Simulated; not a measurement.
CH$_{6}$AsBOSi: nudged elastic band

The run: nudged elastic band of CH$_{6}$AsBOSi. Method and program: RKS r2SCAN/def2-SVP.

One setting was made poor on purpose. It belongs to a series of runs on one base structure; here: band between the two ends. Figures and captions count atoms from 1; the log counts them from 0 in places.

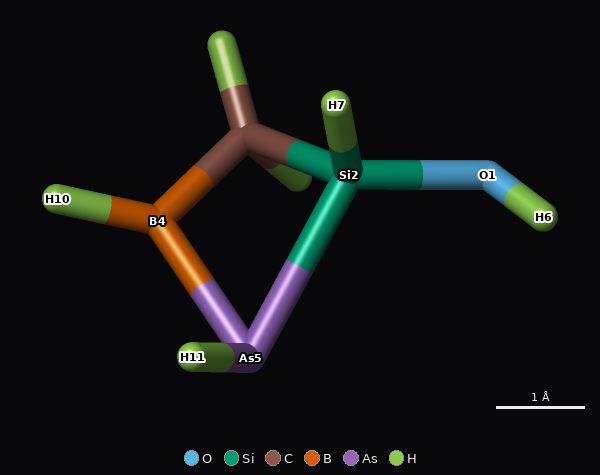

The input geometry (stick view, seen at a tilt; atoms are numbered from 1 in the order of the input).

**Summary**

| quantity | value |
| --- | --- |
| outcome | converged |
| highest image above the start | 0.006 eV |
| highest image above the end | 0.013 eV |
| hardware | 2 threads of AMD EPYC (Zen 4), 16 GiB of memory available, shared host |
| wall time | 3 min (CPU time 5.8 min) |
| peak memory | 0.21 GiB |

A deliberately poor setting: spring. Whether the highest image is a saddle point, and of what order, was not checked.

**Input**
```yaml
crystal:
  periodic: [false, false, false]
  atoms:
    - { symbol: O, position_ang: [-2.09384, 0.504253, 0.870562] }
    - { symbol: Si, position_ang: [-0.642508, 0.574658, 0.048986] }
    - { symbol: C, position_ang: [0.734317, -0.232602, 1.062042] }
    - { symbol: B, position_ang: [1.336684, -0.70189, -0.294082] }
    - { symbol: As, position_ang: [-0.225644, -1.153638, -1.53216] }
    - { symbol: H, position_ang: [-2.890766, 0.633037, 0.340996] }
    - { symbol: H, position_ang: [-0.368478, 1.958064, -0.438357] }
    - { symbol: H, position_ang: [1.347698, 0.274261, 1.81871] }
    - { symbol: H, position_ang: [0.119262, -1.023973, 1.537048] }
    - { symbol: H, position_ang: [2.472219, -0.532641, -0.668991] }
    - { symbol: H, position_ang: [0.276458, -0.356428, -2.724256] }
basis:
  gaussian: { orbitals: def2-SVP }
hamiltonian:
  xc: r2scan
neb:
  order_check: false
  images: 7
  f_tol: 0.05
  max_iterations: 52
  initial_path: idpp
  spring: 50.0
  final_atoms:
    - { symbol: O, position_ang: [-2.16005475, 0.87649683, 0.60789774] }
    - { symbol: Si, position_ang: [-0.62408548, 0.68327512, -0.01308712] }
    - { symbol: C, position_ang: [0.67269241, -0.22021066, 1.05288772] }
    - { symbol: B, position_ang: [1.30685522, -0.70406597, -0.28389999] }
    - { symbol: As, position_ang: [-0.24869821, -1.09903101, -1.54026758] }
    - { symbol: H, position_ang: [-2.69448828, 0.07823036, 0.69597388] }
    - { symbol: H, position_ang: [-0.2151083, 2.04238579, -0.4457745] }
    - { symbol: H, position_ang: [1.27570569, 0.25352393, 1.83934543] }
    - { symbol: H, position_ang: [0.03184498, -1.01011846, 1.49501502] }
    - { symbol: H, position_ang: [2.46039713, -0.59038597, -0.61952813] }
    - { symbol: H, position_ang: [0.26034159, -0.36699895, -2.76806448] }
```

Launch command:
```bash
dft run input.yaml --threads 2 --pin off --max-ram 3072MiB --backend cpu --events-out ev --progress --plain --runs-dir out
```

**What the program printed**
```
Engine: dft, x86_64-unknown-linux-gnu
Functional definition: r2SCAN
  parameter k0 = 0.174
  parameter k1 = 0.065
  parameter a1 = 4.9479
  exchange = r2scan_x(k0 = k0, k1 = k1, a1 = a1)
  correlation = r2scan_c
1362 factors; their error is unknown
mean field evaluation 1: about -72551.9780 eV, gradient 6.9e1 eV
mean field evaluation 2: about -72526.7134 eV, gradient 1.2e2 eV
mean field evaluation 4: about -72562.1270 eV, gradient 9.6e0 eV
mean field evaluation 8: about -72562.3430 eV, gradient 1.8e-1 eV
mean field evaluation 16: about -72562.2569 eV, gradient 4.4e-4 eV
mean field -72562.25693703 eV, -2666.6137579716 hartree, gradient 1.2e-5 eV, S^2 0.000000; 0 other end points of the search recorded, 0 dependent functions left out
the calculation of the forces begins
reference -72562.25694747 eV, -2666.6137583554 hartree; 36, 36 occupied and 86, 86 virtual orbitals, 1362 factors
1362 factors; their error is unknown
mean field evaluation 32: about -72562.2641 eV, gradient 2.4e-2 eV
mean field -72562.26408206 eV, -2666.6140205465 hartree, gradient 3.7e-5 eV, S^2 0.000000; 0 other end points of the search recorded, 0 dependent functions left out
[... from here on the field's lines of each further geometry are left out, up to the last ...]
NEB iter   1: max|band force component| = 2.690e-1 eV/Å  barrier→ = 0.0333 eV  barrier← = 0.0404 eV  CI = image 4  Δτ_max = 0.0985 Å  (267 SCF iters)
NEB iter   2: max|band force component| = 1.983e-1 eV/Å  barrier→ = 0.0160 eV  barrier← = 0.0231 eV  CI = image 4  Δτ_max = 0.0218 Å  (206 SCF iters)
NEB iter   3: max|band force component| = 1.606e-1 eV/Å  barrier→ = 0.0127 eV  barrier← = 0.0198 eV  CI = image 4  Δτ_max = 0.0398 Å  (213 SCF iters)
NEB iter   4: max|band force component| = 1.391e-1 eV/Å  barrier→ = 0.0085 eV  barrier← = 0.0157 eV  CI = image 4  Δτ_max = 0.0419 Å  (211 SCF iters)
NEB iter   5: max|band force component| = 1.489e-1 eV/Å  barrier→ = 0.0068 eV  barrier← = 0.0140 eV  CI = image 4  Δτ_max = 0.0190 Å  (211 SCF iters)
NEB iter   6: max|band force component| = 1.027e-1 eV/Å  barrier→ = 0.0064 eV  barrier← = 0.0135 eV  CI = image 4  Δτ_max = 0.0057 Å  (212 SCF iters)
NEB iter   7: max|band force component| = 5.333e-2 eV/Å  barrier→ = 0.0061 eV  barrier← = 0.0132 eV  CI = image 4  Δτ_max = 0.0068 Å  (194 SCF iters)
the calculation of the forces begins
reference -72562.26264511 eV, -2666.6139677398 hartree; 36, 36 occupied and 86, 86 virtual orbitals, 1362 factors
1362 factors; their error is unknown
mean field evaluation 640: about -72551.9438 eV, gradient 6.9e1 eV
mean field -72562.25093592 eV, -2666.6135374350 hartree, gradient 1.9e-5 eV, S^2 0.000000; 1 other end points of the search recorded, 0 dependent functions left out
the calculation of the forces begins
reference -72562.25094631 eV, -2666.6135378167 hartree; 36, 36 occupied and 86, 86 virtual orbitals, 1362 factors
NEB iter   8: max|band force component| = 6.611e-3 eV/Å  barrier→ = 0.0060 eV  barrier← = 0.0131 eV  CI = image 4  Δτ_max = 0.0000 Å  (392 SCF iters)
```

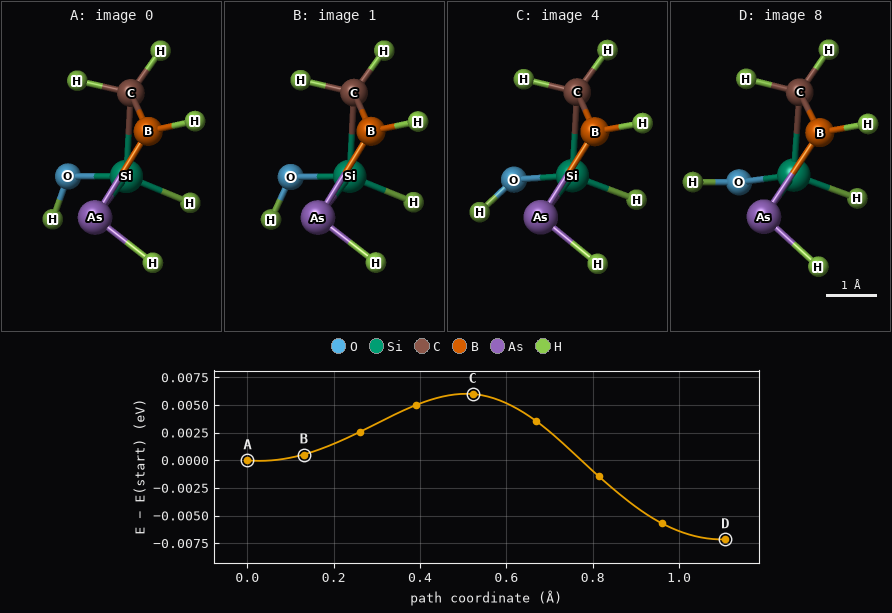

Images of the last band (counted from 0; ball-and-stick, seen at an oblique angle) above the energy along the path; the line is a cubic interpolation that uses the forces. The highest image is number 4, 0.006 eV above the start and 0.013 eV above the end (the climbing image); the end lies 0.007 eV below the start. The path is 1.11 Å long. The band converged in 8 iterations.

```
Total energy: -72562.25094631 eV, -2666.6135378167 hartree
Atom 0 at    -2.093618     0.708105     0.811624 Å, force    -0.006503     0.001973    -0.001040 eV/Å
Atom 1 at    -0.598975     0.669350     0.068934 Å, force     0.003822    -0.000245    -0.004651 eV/Å
Atom 2 at     0.726739    -0.258237     1.067543 Å, force     0.006347    -0.001756    -0.002597 eV/Å
Atom 3 at     1.282828    -0.731031    -0.304097 Å, force     0.000167     0.003647     0.004837 eV/Å
Atom 4 at    -0.313842    -1.060996    -1.535545 Å, force     0.000908    -0.003288     0.000794 eV/Å
Atom 5 at    -2.811121     0.283876     0.325819 Å, force     0.000229     0.000388     0.002966 eV/Å
Atom 6 at    -0.211595     2.044140    -0.349162 Å, force     0.000480    -0.001020     0.000657 eV/Å
Atom 7 at     1.382712     0.196282     1.821709 Å, force    -0.001045    -0.001344     0.000411 eV/Å
Atom 8 at     0.063203    -1.009751     1.539558 Å, force    -0.001468    -0.000414    -0.001384 eV/Å
Atom 9 at     2.418024    -0.607164    -0.695339 Å, force    -0.000994     0.000262     0.000463 eV/Å
Atom 10 at     0.221046    -0.291472    -2.730545 Å, force    -0.001942     0.001797    -0.000457 eV/Å
Dipole moment:    -0.109794     0.021174     0.015863 e Å
this run last wrote the band of iteration 8 to [file]
```

**The last band as extended XYZ (Å, eV, eV/Å)**
```
11
Properties=species:S:1:pos:R:3:forces:R:3 image=0 energy=-72562.25694
O    -2.0938    0.5043    0.8706   -0.0035  -0.0045   0.0036
Si   -0.6425    0.5747    0.0490    0.0073   0.0124  -0.0039
C     0.7343   -0.2326    1.0620    0.0028  -0.0063   0.0087
B     1.3367   -0.7019   -0.2941    0.0121  -0.0012  -0.0058
As   -0.2256   -1.1536   -1.5322   -0.0044  -0.0074   0.0045
H    -2.8908    0.6330    0.3410   -0.0021  -0.0010  -0.0032
H    -0.3685    1.9581   -0.4384   -0.0003   0.0018  -0.0007
H     1.3477    0.2743    1.8187   -0.0013   0.0003  -0.0047
H     0.1193   -1.0240    1.5370    0.0013   0.0015  -0.0021
H     2.4722   -0.5326   -0.6690   -0.0131   0.0001   0.0051
H     0.2765   -0.3564   -2.7243    0.0013   0.0043  -0.0014
11
Properties=species:S:1:pos:R:3:forces:R:3 image=1 energy=-72562.25641
O    -2.0875    0.5358    0.8677   -0.0015  -0.0036   0.0048
Si   -0.6287    0.6008    0.0584   -0.0001  -0.0020  -0.0036
C     0.7368   -0.2382    1.0653    0.0015  -0.0013  -0.0008
B     1.3179   -0.7128   -0.2977    0.0007   0.0019   0.0013
As   -0.2560   -1.1265   -1.5343    0.0021  -0.0021   0.0004
H    -2.8789    0.5456    0.3149   -0.0007   0.0084   0.0005
H    -0.3311    1.9852   -0.4101   -0.0023  -0.0016  -0.0015
H     1.3692    0.2569    1.8138   -0.0012  -0.0002   0.0003
H     0.1069   -1.0127    1.5472    0.0001  -0.0010  -0.0016
H     2.4514   -0.5548   -0.6818    0.0010   0.0012   0.0007
H     0.2654   -0.3362   -2.7229    0.0003   0.0002  -0.0004
11
Properties=species:S:1:pos:R:3:forces:R:3 image=2 energy=-72562.25436
O    -2.0852    0.5818    0.8590   -0.0013  -0.0081   0.0063
Si   -0.6167    0.6259    0.0659    0.0011  -0.0034  -0.0052
C     0.7369   -0.2437    1.0676    0.0023  -0.0020  -0.0013
B     1.3024   -0.7206   -0.3003    0.0011   0.0042   0.0013
As   -0.2819   -1.1016   -1.5341    0.0025  -0.0041   0.0012
H    -2.8610    0.4554    0.2986   -0.0024   0.0146   0.0003
H    -0.2903    2.0084   -0.3859   -0.0040  -0.0018  -0.0022
H     1.3829    0.2378    1.8134   -0.0013  -0.0003   0.0000
H     0.0939   -1.0060    1.5511    0.0002  -0.0012  -0.0014
H     2.4352   -0.5746   -0.6912    0.0007   0.0011   0.0011
H     0.2492   -0.3197   -2.7236    0.0010   0.0009  -0.0001
11
Properties=species:S:1:pos:R:3:forces:R:3 image=3 energy=-72562.25192
O    -2.0879    0.6412    0.8410    0.0011  -0.0095   0.0016
Si   -0.6068    0.6489    0.0700    0.0019  -0.0021  -0.0030
C     0.7340   -0.2505    1.0686    0.0027  -0.0008  -0.0022
B     1.2908   -0.7263   -0.3023    0.0013   0.0057   0.0021
As   -0.3017   -1.0799   -1.5334    0.0009  -0.0049   0.0019
H    -2.8375    0.3660    0.2991   -0.0036   0.0121   0.0012
H    -0.2494    2.0277   -0.3654   -0.0021  -0.0006  -0.0022
H     1.3878    0.2174    1.8163   -0.0011  -0.0011  -0.0003
H     0.0799   -1.0052    1.5487   -0.0009  -0.0009  -0.0006
H     2.4239   -0.5910   -0.6962   -0.0006   0.0002   0.0010
H     0.2323   -0.3053   -2.7260    0.0002   0.0019   0.0005
11
Properties=species:S:1:pos:R:3:forces:R:3 image=4 energy=-72562.25094
O    -2.0936    0.7081    0.8116   -0.0065   0.0020  -0.0010
Si   -0.5990    0.6694    0.0689    0.0038  -0.0002  -0.0047
C     0.7267   -0.2582    1.0675    0.0063  -0.0018  -0.0026
B     1.2828   -0.7310   -0.3041    0.0002   0.0036   0.0048
As   -0.3138   -1.0610   -1.5355    0.0009  -0.0033   0.0008
H    -2.8111    0.2839    0.3258    0.0002   0.0004   0.0030
H    -0.2116    2.0441   -0.3492    0.0005  -0.0010   0.0007
H     1.3827    0.1963    1.8217   -0.0010  -0.0013   0.0004
H     0.0632   -1.0098    1.5396   -0.0015  -0.0004  -0.0014
H     2.4180   -0.6072   -0.6953   -0.0010   0.0003   0.0005
H     0.2210   -0.2915   -2.7305   -0.0019   0.0018  -0.0005
11
Properties=species:S:1:pos:R:3:forces:R:3 image=5 energy=-72562.25335
O    -2.1067    0.7845    0.7636    0.0001   0.0126  -0.0102
Si   -0.5946    0.6862    0.0634   -0.0014   0.0025  -0.0025
C     0.7149   -0.2678    1.0646    0.0013   0.0001  -0.0040
B     1.2792   -0.7338   -0.3063    0.0007   0.0057   0.0048
As   -0.3166   -1.0443   -1.5414   -0.0029  -0.0034   0.0007
H    -2.7816    0.2090    0.3844    0.0061  -0.0158   0.0141
H    -0.1778    2.0572   -0.3319    0.0056   0.0022  -0.0001
H     1.3678    0.1758    1.8283   -0.0051  -0.0028   0.0008
H     0.0489   -1.0244    1.5252   -0.0037  -0.0022  -0.0040
H     2.4182   -0.6197   -0.6890    0.0000  -0.0014   0.0024
H     0.2138   -0.2796   -2.7406   -0.0007   0.0023  -0.0020
11
Properties=species:S:1:pos:R:3:forces:R:3 image=6 energy=-72562.25838
O    -2.1190    0.8450    0.7127   -0.0012   0.0138  -0.0115
Si   -0.5934    0.6983    0.0530   -0.0036   0.0020  -0.0037
C     0.6990   -0.2770    1.0591   -0.0001  -0.0001  -0.0049
B     1.2786   -0.7340   -0.3096    0.0010   0.0033   0.0050
As   -0.3108   -1.0293   -1.5537   -0.0008  -0.0020  -0.0017
H    -2.7501    0.1561    0.4726    0.0093  -0.0135   0.0225
H    -0.1561    2.0675   -0.3209    0.0030   0.0013  -0.0014
H     1.3436    0.1563    1.8359   -0.0070  -0.0023   0.0010
H     0.0330   -1.0435    1.5036   -0.0042  -0.0030  -0.0056
H     2.4233   -0.6295   -0.6773    0.0014  -0.0010   0.0034
H     0.2174   -0.2668   -2.7548    0.0022   0.0016  -0.0032
11
Properties=species:S:1:pos:R:3:forces:R:3 image=7 energy=-72562.26264
O    -2.1275    0.8859    0.6742    0.0006   0.0060  -0.0052
Si   -0.5962    0.7037    0.0383   -0.0039   0.0009  -0.0021
C     0.6807   -0.2862    1.0507   -0.0003   0.0001  -0.0033
B     1.2810   -0.7324   -0.3139    0.0007   0.0008   0.0030
As   -0.2969   -1.0167   -1.5733    0.0011  -0.0013  -0.0020
H    -2.7207    0.1308    0.5812    0.0050  -0.0042   0.0153
H    -0.1480    2.0718   -0.3232   -0.0001  -0.0003  -0.0026
H     1.3120    0.1365    1.8441   -0.0046  -0.0013   0.0006
H     0.0146   -1.0651    1.4739   -0.0029  -0.0020  -0.0041
H     2.4325   -0.6358   -0.6617    0.0013  -0.0001   0.0023
H     0.2339   -0.2495   -2.7699    0.0030   0.0013  -0.0018
11
Properties=species:S:1:pos:R:3:forces:R:3 image=8 energy=-72562.26408
O    -2.1457    0.8882    0.6409    0.0169  -0.0022  -0.0044
Si   -0.6131    0.6932    0.0121   -0.0130   0.0069   0.0052
C     0.6695   -0.2683    1.0440    0.0016   0.0014  -0.0023
B     1.2956   -0.7138   -0.3098    0.0052  -0.0024   0.0009
As   -0.2663   -1.0389   -1.5783   -0.0045  -0.0027  -0.0022
H    -2.6927    0.0958    0.7007   -0.0040  -0.0023  -0.0001
H    -0.1829    2.0604   -0.3719   -0.0008   0.0003  -0.0012
H     1.2801    0.1674    1.8464    0.0003   0.0010   0.0018
H     0.0163   -1.0633    1.4580   -0.0011  -0.0014   0.0005
H     2.4507   -0.6063   -0.6421   -0.0018  -0.0002   0.0010
H     0.2539   -0.2714   -2.7795    0.0013   0.0018   0.0010
```
